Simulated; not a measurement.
**4-layer H-GeGe-H chair (AA) in a perpendicular field**

Wanted: the out-of-plane response of the 4-layer H-GeGe-H chair (AA). A positive field points along +c.

Method: plane-wave DFT, PBE-D3(BJ), built-in PAW (set soft_1); PAW set soft_1.

## (1) The structure

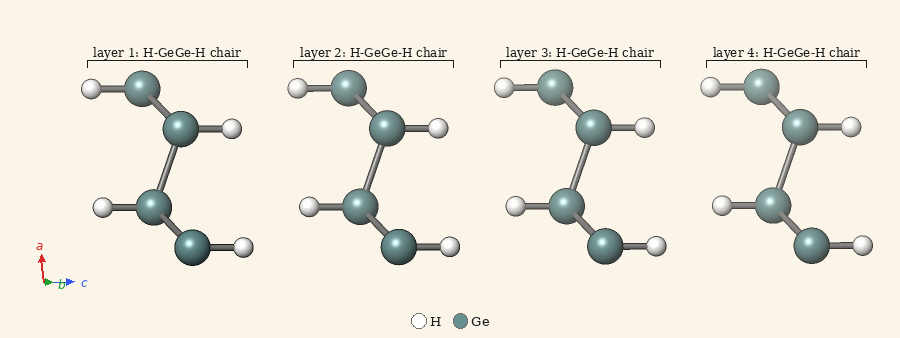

The cell as given, from the side, with the c axis across the page (hydrogen white, germanium teal). 2×1×1 cells are drawn.

The cell holds 16 atoms: 8 H and 8 Ge. Cell: a = 3.960 Å, b = 3.960 Å, c = 75.380 Å, α = 90.0°, β = 90.0°, γ = 120.0°. Regions: layer 1: H-GeGe-H chair, 4 atoms (2 H and 2 Ge); layer 2: H-GeGe-H chair, 4 atoms (2 H and 2 Ge); layer 3: H-GeGe-H chair, 4 atoms (2 H and 2 Ge); layer 4: H-GeGe-H chair, 4 atoms (2 H and 2 Ge). Vacuum lies along c.

## (2) Relaxing the slab

The starting cell is a guess, so the in-plane lattice and the atoms are relaxed first, with the slab cut off from its images along the normal.

input.yaml reads:

```yaml
crystal:
  lattice:
    - [3.96, 0.0, 0.0]
    - [-1.98, 3.429460599, 0.0]
    - [0.0, 0.0, 75.3800000031]
  atoms:
    - { symbol: H, position: [0.6666666667, 0.3333333333, 0.3528787477] }
    - { symbol: Ge, position: [0.6666666667, 0.3333333333, 0.3729105864] }
    - { symbol: Ge, position: [0.3333333333, 0.6666666667, 0.383523481] }
    - { symbol: H, position: [0.3333333333, 0.6666666667, 0.4035553197] }
    - { symbol: H, position: [0.6666666667, 0.3333333333, 0.4340673919] }
    - { symbol: Ge, position: [0.6666666667, 0.3333333333, 0.4540992306] }
    - { symbol: Ge, position: [0.3333333333, 0.6666666667, 0.4647121252] }
    - { symbol: H, position: [0.3333333333, 0.6666666667, 0.4847439639] }
    - { symbol: H, position: [0.6666666667, 0.3333333333, 0.5152560361] }
    - { symbol: Ge, position: [0.6666666667, 0.3333333333, 0.5352878748] }
    - { symbol: Ge, position: [0.3333333333, 0.6666666667, 0.5459007694] }
    - { symbol: H, position: [0.3333333333, 0.6666666667, 0.5659326081] }
    - { symbol: H, position: [0.6666666667, 0.3333333333, 0.5964446803] }
    - { symbol: Ge, position: [0.6666666667, 0.3333333333, 0.616476519] }
    - { symbol: Ge, position: [0.3333333333, 0.6666666667, 0.6270894136] }
    - { symbol: H, position: [0.3333333333, 0.6666666667, 0.6471212523] }
  periodic: [true, true, false]
kpoints:
  mp_grid: { grid: [12, 12, 1] }
hamiltonian:
  xc: pbe
  dispersion: d3bj
  pseudopotentials: { kind: paw, paw: { folder: soft_1 } }
scf:
  occupations: { method: fermi_dirac, width: 0.05 }
  convergence: { dr2_threshold: 1.0e-09 }
relax:
  f_tol: 0.004
  max_steps: 90
  cell: {}
output:
  write_potential: true
  write_density: true
  volumetric_format: npy
```

Launch:

```sh
$ dft run input.yaml --threads 4 --pin off --max-ram 8192MiB --backend cpu --events-out ev --progress --plain --runs-dir out
```

Numbers of over 12 decimals in the logs are rounded to 6 here.

The program printed:

```text
Warning: relax.cell: scf.convergence.dr2_threshold = 1e-9 eV is looser than the 1.54506908605e-10 eV advised for a relaxation that steers and ends on the stress (1e-10 eV for each atom of the cell: 16, times the square of relax.cell.stress_2d_tol = 0.05 N/m over 32.2 Å (the atoms' height at the walk's start and 5 Å past either face), 1.554e-2 GPa, over a crystal's default 0.05). What an SCF threshold leaves in a stress goes as its square root, and in the free energy as the threshold itself, and one threshold admits the most on a small cell: [figures from the program's tests cut] Set scf.convergence.dr2_threshold to 1.54506908605e-10 eV or tighter. [rest of the remark cut]
Engine: dft, x86_64-unknown-linux-gnu
Pseudopotentials: kind: paw
Pseudopotential: H, paw, valence charge 1, recommended cutoff 420 eV (normal), soft_1/H.paw
Pseudopotential: Ge, paw, valence charge 14, recommended cutoff 420 eV (normal), soft_1/Ge.paw
Functional definition: PBE
  parameter kappa = 0.804
  parameter beta = 0.066725
  exchange = pbe_x(kappa = kappa, mu = beta*pi^2/3)
  correlation = pbe_c(beta = beta)
Crystal: 16 atoms, lattice volume = 1023.710 Å³
Basis set: ecut = 420 eV, 20231 PW (Γ), exchange–correlation on 54×54×1024 points (8 copies of the dense FFT grid, shifted against one another)
Bands: 76, of which v1, the nominal top of the filled ones, is band 60 counted from 1 (59 counted from 0)
Symmetry: 12 space group operations
Space group: P-3m1 (ITA 164), of the structure as read, at distance tolerance 1.0e-4 Å
k-points: 19 of 144
Non-local potential: H, projectors of the file, l = 0: 2, l = 1: 1
Non-local potential: Ge, projectors of the file, l = 0: 2, l = 1: 2, l = 2: 3, l = 3: 1
PAW form: soft (Blöchl's): semilocal exchange-correlation on the pseudo side does not see the compensation charge
PAW one-centre angular grid: H, 110 points (default); XC on 64 Gauss nodes
PAW one-centre angular grid: Ge, 590 points (default); XC on 64 Gauss nodes
Initial density: superposition of atomic densities (neutral atoms: chi_scale 0, normalization atom)
Initial wavefunctions: pseudopotential atomic-orbital guess
Functional: x = pbe(κ = 0.804, μ = 0.219515), c = pbe(β = 0.066725)
SCF iter   1: F=—  HF=-34488.847770 eV  |F-HF|=—  |Δ(HF+E_count)|=         —  Δρ=2.97e-2  dr2=7.52e0  ethr=3.10e-3  ⟨swp⟩=10.6  Hψ=7034  notcnv=0  defer=4
preconditioner: auto → Resta (q_TF=auto, 1.909 Å⁻¹)  ε∞=1.6  [insulator: Δε(μ)=1.396 eV  Ē_g=9.810 eV  σ=0.050 eV  W_gap=1.00  n_scr=122 (ndim 8)  ℏωp=7.3 eV  f_vac=0.680  D(μ)=0.00/eV (n_scr^D=0)  ε∞_Penn≈1.6  vacuum switching on, ρ_ref=7.0e-3 e/Å³]
SCF iter   2: F=—  HF=-34487.121714 eV  |F-HF|=—  |Δ(HF+E_count)|=    1.73e0  Δρ=1.30e-2  dr2=1.56e0  ethr=3.10e-3  ⟨swp⟩=2.7  Hψ=2158  notcnv=0  defer=178
SCF iter   3: F=—  HF=-34486.721183 eV  |F-HF|=—  |Δ(HF+E_count)|=   4.01e-1  Δρ=1.37e-3  dr2=1.15e-2  ethr=1.30e-3  ⟨swp⟩=3.8  Hψ=2131  notcnv=0  defer=178
SCF iter   4: F=—  HF=-34486.719578 eV  |F-HF|=—  |Δ(HF+E_count)|=   1.61e-3  Δρ=4.32e-4  dr2=4.82e-3  ethr=9.62e-6  ⟨swp⟩=4.3  Hψ=3083  notcnv=0  defer=178
SCF iter   5: F=—  HF=-34486.720509 eV  |F-HF|=—  |Δ(HF+E_count)|=   9.31e-4  Δρ=2.58e-4  dr2=4.16e-3  ethr=4.02e-6  ⟨swp⟩=3.0  Hψ=1982  notcnv=0  defer=178
SCF iter   6: F=—  HF=-34486.719994 eV  |F-HF|=—  |Δ(HF+E_count)|=   5.15e-4  Δρ=9.39e-5  dr2=4.02e-4  ethr=3.47e-6  ⟨swp⟩=2.4  Hψ=1492  notcnv=0  defer=178
SCF iter   7: F=—  HF=-34486.719966 eV  |F-HF|=—  |Δ(HF+E_count)|=   2.79e-5  Δρ=2.44e-5  dr2=2.06e-5  ethr=3.35e-7  ⟨swp⟩=2.9  Hψ=1746  notcnv=0  defer=178
SCF iter   8: F=—  HF=-34486.719907 eV  |F-HF|=—  |Δ(HF+E_count)|=   5.88e-5  Δρ=6.74e-6  dr2=8.43e-7  ethr=1.71e-8  ⟨swp⟩=3.1  Hψ=2360  notcnv=0  defer=178
SCF iter   9: F=—  HF=-34486.720008 eV  |F-HF|=—  |Δ(HF+E_count)|=   1.01e-4  Δρ=2.75e-6  dr2=3.43e-7  ethr=7.03e-10  ⟨swp⟩=3.0  Hψ=2628  notcnv=0  defer=176
SCF iter  10: F=—  HF=-34486.720008 eV  |F-HF|=—  |Δ(HF+E_count)|=   1.65e-8  Δρ=1.03e-6  dr2=5.18e-8  ethr=2.86e-10  ⟨swp⟩=2.6  Hψ=1725  notcnv=0  defer=176
SCF iter  11: F=—  HF=-34486.720008 eV  |F-HF|=—  |Δ(HF+E_count)|=   4.75e-9  Δρ=3.80e-7  dr2=2.43e-9  ethr=4.31e-11  ⟨swp⟩=3.4  Hψ=2573  notcnv=0  defer=176
SCF iter  12: F=-34486.720008 eV  HF=-34486.720008 eV  |F-HF|=1.89e-10  |Δ(HF+E_count)|=   4.13e-9  Δρ=1.07e-7  dr2=1.30e-10  ethr=1.00e-12  ⟨swp⟩=9.4  Hψ=8378  notcnv=0
SCF 1 converged in 12 iterations: F = -34486.720008 eV  dr2 = 1.30e-10
  greatest PAW one-centre occupation: 0.998 electrons in one spin orbital (limit 2), on the Ge atom at site 13 (counted from 0), in its partial waves of l = 2
relax step   1: F+E_penalty+E_count = -34486.72000757 eV  Δ(F+E_penalty+E_count) = +0.000e0 eV  max|allowed force component| = 7.442e-1 eV/Å  Δτ_max = 0.0000 Å  P = +4.197 N/m  Ω = 1023.710 Å³  fix = [c, alpha, beta]  reactions: c +0.000 N/m  (12 SCF iters, accepted)
Crystal: 16 atoms, lattice volume = 1061.346 Å³
Basis set: ecut = 420 eV, 20831 PW (Γ), exchange–correlation on 54×54×1024 points (8 copies of the dense FFT grid, shifted against one another)
Initial density: handed on by an earlier stage of this run
Initial wavefunctions: those handed on with the density
iter 1 solved again at ethr=3.66e-4 eV; its pass at ethr=3.10e-3 eV (dr2=4.40e-1 eV) is discarded
SCF iter   1: F=—  HF=-34486.939026 eV  |F-HF|=—  |Δ(HF+E_count)|=         —  Δρ=8.58e-3  dr2=4.52e-1  ethr=3.66e-4  ⟨swp⟩=3.4  Hψ=7692  notcnv=0
preconditioner: auto → Resta (q_TF=auto, 1.897 Å⁻¹)  ε∞=1.6  [insulator: Δε(μ)=1.032 eV  Ē_g=9.289 eV  σ=0.050 eV  W_gap=1.00  n_scr=134 (ndim 8)  ℏωp=7.2 eV  f_vac=0.720  D(μ)=0.00/eV (n_scr^D=0)  ε∞_Penn≈1.6  vacuum switching on, ρ_ref=6.3e-3 e/Å³]
SCF iter   2: F=—  HF=-34486.899015 eV  |F-HF|=—  |Δ(HF+E_count)|=   4.00e-2  Δρ=3.61e-3  dr2=1.10e-1  ethr=3.66e-4  ⟨swp⟩=4.2  Hψ=3260  notcnv=0  defer=89
SCF iter   3: F=—  HF=-34486.893006 eV  |F-HF|=—  |Δ(HF+E_count)|=   6.01e-3  Δρ=2.10e-3  dr2=5.11e-2  ethr=9.16e-5  ⟨swp⟩=3.8  Hψ=2225  notcnv=0  defer=168
SCF iter   4: F=—  HF=-34486.887129 eV  |F-HF|=—  |Δ(HF+E_count)|=   5.88e-3  Δρ=1.80e-4  dr2=4.30e-4  ethr=4.26e-5  ⟨swp⟩=2.7  Hψ=1941  notcnv=0  defer=174
SCF iter   5: F=—  HF=-34486.887036 eV  |F-HF|=—  |Δ(HF+E_count)|=   9.31e-5  Δρ=7.80e-5  dr2=6.91e-5  ethr=3.58e-7  ⟨swp⟩=3.0  Hψ=2655  notcnv=0  defer=174
SCF iter   6: F=—  HF=-34486.886902 eV  |F-HF|=—  |Δ(HF+E_count)|=   1.34e-4  Δρ=2.93e-5  dr2=8.24e-6  ethr=5.76e-8  ⟨swp⟩=2.8  Hψ=2464  notcnv=0  defer=174
[...]
Basis set: ecut = 420 eV, 20987 PW (Γ), exchange–correlation on 60×60×1024 points (8 copies of the dense FFT grid, shifted against one another)
Initial wavefunctions: pseudopotential atomic-orbital guess (no wavefunctions were taken with the density)
iter 1 solved again at ethr=3.29e-7 eV; its pass at ethr=3.10e-3 eV (dr2=3.95e-4 eV) is discarded
SCF iter   1: F=—  HF=-34487.097666 eV  |F-HF|=—  |Δ(HF+E_count)|=         —  Δρ=1.39e-4  dr2=6.88e-6  ethr=3.29e-7  ⟨swp⟩=5.2  Hψ=12207  notcnv=0
preconditioner: auto → Resta (q_TF=auto, 1.895 Å⁻¹)  ε∞=1.3  [insulator: Δε(μ)=0.876 eV  Ē_g=21.979 eV  σ=0.050 eV  W_gap=1.00  n_scr=134 (ndim 8)  ℏωp=12.4 eV  f_vac=0.742  D(μ)=0.00/eV (n_scr^D=0)  ε∞_Penn≈1.3  vacuum switching on, ρ_ref=3.5e-2 e/Å³]
SCF iter   2: F=—  HF=-34487.105961 eV  |F-HF|=—  |Δ(HF+E_count)|=   8.30e-3  Δρ=7.00e-5  dr2=2.41e-6  ethr=5.73e-9  ⟨swp⟩=3.3  Hψ=3216  notcnv=0  defer=1
SCF iter   3: F=—  HF=-34487.109156 eV  |F-HF|=—  |Δ(HF+E_count)|=   3.20e-3  Δρ=2.17e-5  dr2=2.88e-6  ethr=2.01e-9  ⟨swp⟩=4.2  Hψ=3342  notcnv=0  defer=5
SCF iter   4: F=—  HF=-34487.109572 eV  |F-HF|=—  |Δ(HF+E_count)|=   4.16e-4  Δρ=6.21e-6  dr2=1.29e-7  ethr=2.01e-9  ⟨swp⟩=2.1  Hψ=1813  notcnv=0  defer=9
SCF iter   5: F=—  HF=-34487.109639 eV  |F-HF|=—  |Δ(HF+E_count)|=   6.72e-5  Δρ=8.24e-7  dr2=8.60e-9  ethr=1.07e-10  ⟨swp⟩=3.9  Hψ=3115  notcnv=0  defer=12
SCF iter   6: F=—  HF=-34487.109640 eV  |F-HF|=—  |Δ(HF+E_count)|=   1.05e-6  Δρ=3.77e-7  dr2=3.75e-9  ethr=7.17e-12  ⟨swp⟩=2.9  Hψ=2232  notcnv=0  defer=12
iter 7 met the thresholds in force, and the SCF goes on: an eigenvalue changes by 6.20 meV, over its tolerance of 1.02 meV (output.eigenvalues, Limitations)
SCF iter   7: F=-34487.109640 eV  HF=-34487.109640 eV  |F-HF|=2.02e-7  |Δ(HF+E_count)|=   7.03e-8  Δρ=1.84e-7  dr2=1.94e-10  ethr=1.00e-12  ⟨swp⟩=16.9  Hψ=10782  notcnv=0
SCF iter   8: F=-34487.109640 eV  HF=-34487.109640 eV  |F-HF|=4.66e-10  |Δ(HF+E_count)|=   2.01e-7  Δρ=4.24e-8  dr2=1.18e-11  ethr=1.00e-12  ⟨swp⟩=8.5  Hψ=7183  notcnv=0
SCF 16 converged in 8 iterations: F = -34487.109640 eV  dr2 = 1.18e-11
relax step  16: F+E_penalty+E_count = -34487.10964040 eV  Δ(F+E_penalty+E_count) = -6.196e-3 eV  max|allowed force component| = 9.865e-4 eV/Å  Δτ_max = 0.0000 Å  P = +0.039 N/m  Ω = 1069.741 Å³  fix = [c, alpha, beta]  reactions: c +0.000 N/m  stress off target by 3.88e-2 N/m on what of the cell is left free  SCF on the basis re-selected at this cell (its energy is not comparable with the rows above)  (8 SCF iters)
basis re-selected at this cell: Δ(F+E_penalty+E_count) = -6.196e-3 eV, ΔP = +0.041 N/m vs the last step (what re-selecting the basis moved, of the pressure what is left beyond the Pulay correction that the steps carried, after the strain that the cell walked since its last selection, with what the two solves' SCF thresholds leave and, on support functions, any second-order correction that the steps lacked; it is no measure of the basis error at this ecutwfc). The dense FFT grid was sized anew with the basis: this SCF ran on 30×30×512 points, the steps before it on 27×27×512, so part of this shift can come from that change (see relax.cell in the input reference). [rest of the remark cut]
WARN: The output density's exchange-correlation potential varies sharply where the density is thin. Do not read a vacuum level from v_tot or v_xc, or from such a field of the output density. On a cell that repeats whose density bears no net charge and no dipole along the vacuum's axis use v_es (v_loc + v_h of the components); under efield.dipole_correction with no amplitude use v_es + v_field, which holds any externa [...]
SCF converged after 8 iterations
an eigenvalue changed by more than its tolerance at an iteration that met the thresholds in force, so the SCF went on 1 time: the last check found none over its tolerance
Free energy (F): -34487.109640 eV
Harris-Foulkes:  -34487.109640 eV  (|F-HF|=4.66e-10)
Internal energy: -34487.109635 eV  (E = F + TS)
E sigma→0 (E₀):  -34487.109638 eV
Entropy (-TS):   -0.000005 eV (-0.000 meV/atom)
Fermi energy:    -4.417933 eV
--- Per-component energies (eV) ---
  E_band       = -2695.776024
  E_kinetic    = 844.403941
  E_local      = -1174983.670503  (includes V_loc(G=0)·N_el)
  E_nonlocal   = 1752.483665
  E_hartree    = 586324.038105
  E_xc         = -639.895347
  E_vxc        = -606.802858  (∫ρ·V_xc dr)
  E_paw        = -16118.333375  (= ΣΔE_a)
  E_vpaw       = -2350.258729  (= ΣTr[D̂ρ^β])
  E_aug_tail   = -0.007394  (compensation charges beyond the density's cutoff)
  E_ewald      = 568335.815218
  E_disp       = -1.943946  (pairwise vdW)
  E_smearing   = -0.000005  (= −TS)
  E_closure    = -0.000000  (closes the sum)
  Σ components = -34487.109640   (vs F -34487.109640, Δ=0.00e0)
--- Forces (eV/Å), atoms counted from 1 ---
  atom   1  H     -0.00000000    -0.00000000     0.00095054
  atom   2  Ge     0.00000000     0.00000000    -0.00084224
  atom   3  Ge     0.00000000    -0.00000000     0.00087556
  atom   4  H      0.00000000     0.00000000    -0.00098651
  atom   5  H     -0.00000000    -0.00000000     0.00093108
  atom   6  Ge    -0.00000000     0.00000000    -0.00087242
  atom   7  Ge     0.00000000    -0.00000000     0.00076959
  atom   8  H      0.00000000     0.00000000    -0.00092167
  atom   9  H     -0.00000000    -0.00000000     0.00092167
  atom  10  Ge    -0.00000000     0.00000000    -0.00076959
  atom  11  Ge     0.00000000    -0.00000000     0.00087242
  atom  12  H      0.00000000     0.00000000    -0.00093108
  atom  13  H     -0.00000000    -0.00000000     0.00098651
  atom  14  Ge     0.00000000     0.00000000    -0.00087556
  atom  15  Ge     0.00000000    -0.00000000     0.00084224
  atom  16  H      0.00000000     0.00000000    -0.00095054
  max |Σ_I F_I| component: 2.31e-17 eV/Å
--- 2D stress c σ (N/m, compression-positive) ---
        0.038821      -0.000000      -0.000000
        0.000000       0.038821      -0.000000
       -0.000000      -0.000000       0.000000
  P = ½ c Tr σ = 0.0388 N/m
--- Band table (eV; the first three rows and the last of 19) ---
  k-point 0: bands = [... 56 lower, -4.9139, -4.9139, -4.8952, -4.8952, -4.0193, -3.8176, -3.6474, -3.6371, ... 12 higher]
  k-point 1: bands = [... 56 lower, -5.1475, -5.1085, -5.0704, -5.0508, -3.1227, -3.0280, -2.9754, -2.9386, ... 12 higher]
  k-point 2: bands = [... 56 lower, -5.5111, -5.4702, -5.4300, -5.4086, -2.5890, -2.5309, -2.4457, -2.3465, ... 12 higher]
  k-point 18: bands = [... 56 lower, -7.8511, -7.8511, -7.5615, -7.5615, -1.4051, -1.2597, -1.2597, -0.9867, ... 12 higher]
  the weakly bound empty levels are not read free of the cell's end (no_gap_told)
--- Relaxed structure (15 steps of the walk, 14 accepted, 1 SCFs on fresh bases) ---
  F+E_penalty+E_count = -34487.10964040 eV   max|allowed force component| = 9.865e-4 eV/Å   (the final SCF, on the basis selected at the relaxed cell)
  cell:  # Å, volume = 1069.7405 Å³
    - [4.048050, 0.0, 0]
    - [-2.024025, 3.505714, 0]
    - [0, 0, 75.3800000031]
  atoms:
    - { symbol: H, position: [0.666667, 0.333333, 0.378500] }
    - { symbol: Ge, position: [0.666667, 0.333333, 0.399071] }
    - { symbol: Ge, position: [0.333333, 0.666667, 0.408822] }
    - { symbol: H, position: [0.333333, 0.666667, 0.429342] }
    - { symbol: H, position: [0.666667, 0.333333, 0.442705] }
    - { symbol: Ge, position: [0.666667, 0.333333, 0.463228] }
    - { symbol: Ge, position: [0.333333, 0.666667, 0.472907] }
    - { symbol: H, position: [0.333333, 0.666667, 0.493428] }
    - { symbol: H, position: [0.666667, 0.333333, 0.506572] }
    - { symbol: Ge, position: [0.666667, 0.333333, 0.527093] }
    - { symbol: Ge, position: [0.333333, 0.666667, 0.536772] }
    - { symbol: H, position: [0.333333, 0.666667, 0.557295] }
    - { symbol: H, position: [0.666667, 0.333333, 0.570658] }
    - { symbol: Ge, position: [0.666667, 0.333333, 0.591178] }
    - { symbol: Ge, position: [0.333333, 0.666667, 0.600929] }
    - { symbol: H, position: [0.333333, 0.666667, 0.621500] }
```

Wall time 3.7 min (4 threads of Intel Xeon Platinum 8488C (Sapphire Rapids), shared host); peak memory 2.9 GiB; 15 min of CPU time.

Relaxation path:

```
step  energy less that of the first step (eV)  largest force component (eV/Å)  volume (Å³)
   1                                   0.0000                          0.7442      1023.71
   2                                  -0.1670                          0.2232      1061.35
   3                                  -0.2065                          0.0707      1069.20
   4                                  -0.2331                          0.0916      1069.45
   5                                  -0.2616                          0.0371      1065.44
   6                                  -0.2837                          0.0178      1064.72
   7                                  -0.3009                          0.0151      1065.86
   8                                  -0.3184                          0.0200      1067.09
   9                                  -0.3456                          0.0255      1067.43
  10                                  -0.3706                          0.0247      1067.55
  11                                  -0.3812                          0.0167      1068.16
  12                                  -0.3799                          0.0326      1070.40
  13                                  -0.3833                          0.0125      1069.98
  14                                  -0.3834                          0.0123      1069.52
  15                                  -0.3834                          0.0001      1069.74
 16*                                  -0.3896                          0.0010      1069.74
```

Relaxation steps marked * repeat the geometry before them on a plane-wave basis chosen anew for their cell, so energy and pressure can jump there. Relaxation step 12 was tried and not accepted.

Forces are held to the 12 operations that the run works with; a distortion that breaks them can't arise in this run.

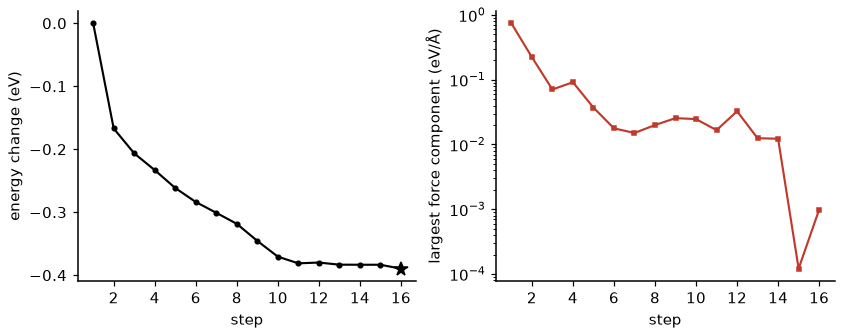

Energy and largest force along the relaxation. Stars mark steps on a basis chosen anew.

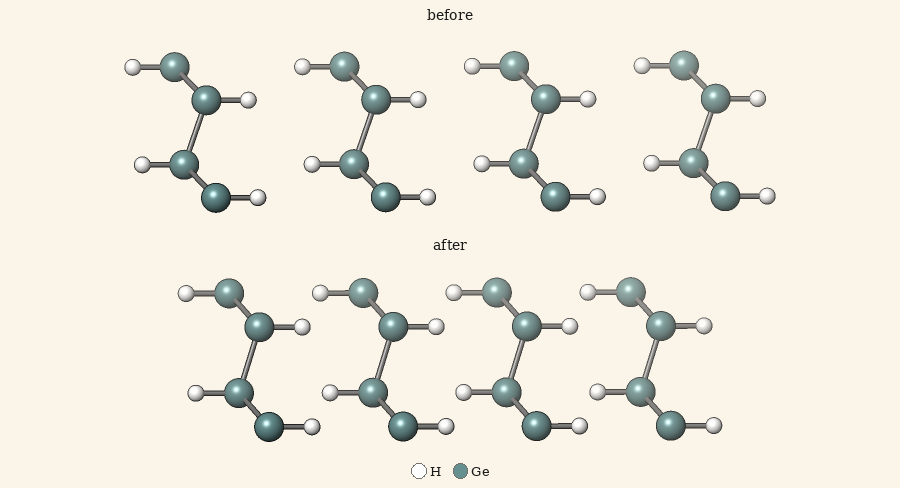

Before and after, at one scale.

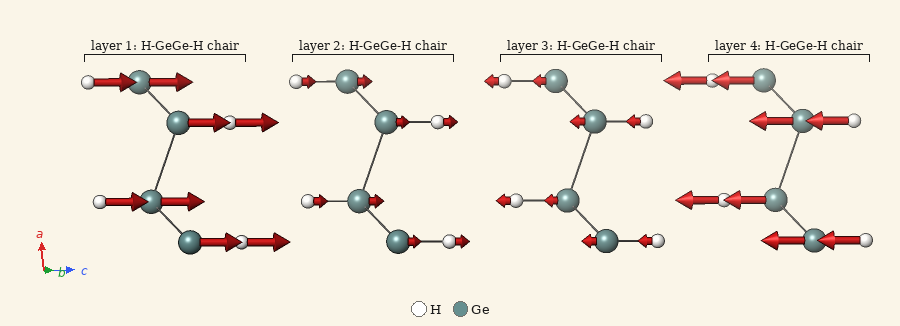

Displacements in the relaxation, scaled, measured against the changing cell; the longest in the cell stands for 1.97 Å. 2×1×1 cells are drawn.

```
cell as run  before  after  change
      a (Å)   3.960  4.048  +2.2 %
      b (Å)   3.960  4.048  +2.2 %
```

The atoms that moved most (Å, along periodic axes as changes of fractional coordinates times the final cell, across vacuum about the mean position):

```
atom     dx     dy      dz  length
 Ge2  0.000  0.000   1.972   1.972
Ge15  0.000  0.000  -1.972   1.972
  H4  0.000  0.000   1.944   1.944
 H13  0.000  0.000  -1.944   1.944
 H16  0.000  0.000  -1.931   1.931
  H1  0.000  0.000   1.931   1.931
Ge14  0.000  0.000  -1.907   1.907
 Ge3  0.000  0.000   1.907   1.907
```

The lattice constant a goes from 3.960 to 4.048 Å.

(Continued in part 2 of 3.)

[Logs are printed without paths, hosts, clocks, repeated set-up lines and the standing remarks that a program may print on its own settings, such as how far it seeks lower states.]

[Hosts, paths, dates, database ids (printed as entryN), source tags and the programs' standing remarks are cut or masked in the printed files.]

[Maps of the electrostatic potential energy from the program leave out the sawtooth potential of an applied field or a dipole correction, so their vacuum need not be flat; planar profiles and work functions include it.]
